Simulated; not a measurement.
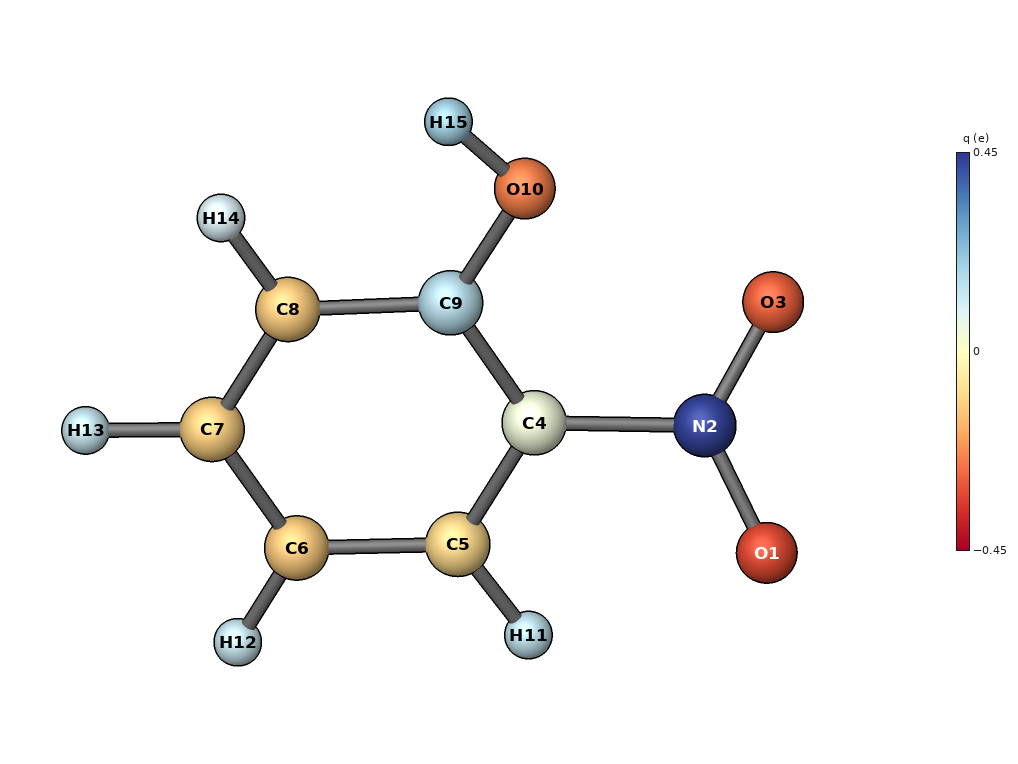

Atoms are coloured by their Mulliken charges. Computed geometry: PBE0-D4/def2-TZVP optimisation. Method: RKS ωB97M-V/def2-TZVPP.

Give the Mulliken charges atom by atom.

```json
{"atom": "O1", "value (e)": "−0.32"}
{"atom": "N2", "value (e)": "0.43"}
{"atom": "O3", "value (e)": "−0.28"}
{"atom": "C4", "value (e)": "0.04"}
{"atom": "C5", "value (e)": "−0.10"}
{"atom": "C6", "value (e)": "−0.12"}
{"atom": "C7", "value (e)": "−0.11"}
{"atom": "C8", "value (e)": "−0.12"}
{"atom": "C9", "value (e)": "0.15"}
{"atom": "O10", "value (e)": "−0.24"}
{"atom": "H11", "value (e)": "0.14"}
{"atom": "H12", "value (e)": "0.13"}
{"atom": "H13", "value (e)": "0.13"}
{"atom": "H14", "value (e)": "0.09"}
{"atom": "H15", "value (e)": "0.18"}
```

Mulliken values depend strongly on the basis set and can even reverse the polarity of a bond.

Timing: the wB97M-V/def2-TZVPP single point behind this (15 atoms in its input) took 20 s of wall time on one NVIDIA H100 GPU, with 2 threads of AMD EPYC 7R13. The host and GPU were shared with other jobs. The program was a development build.
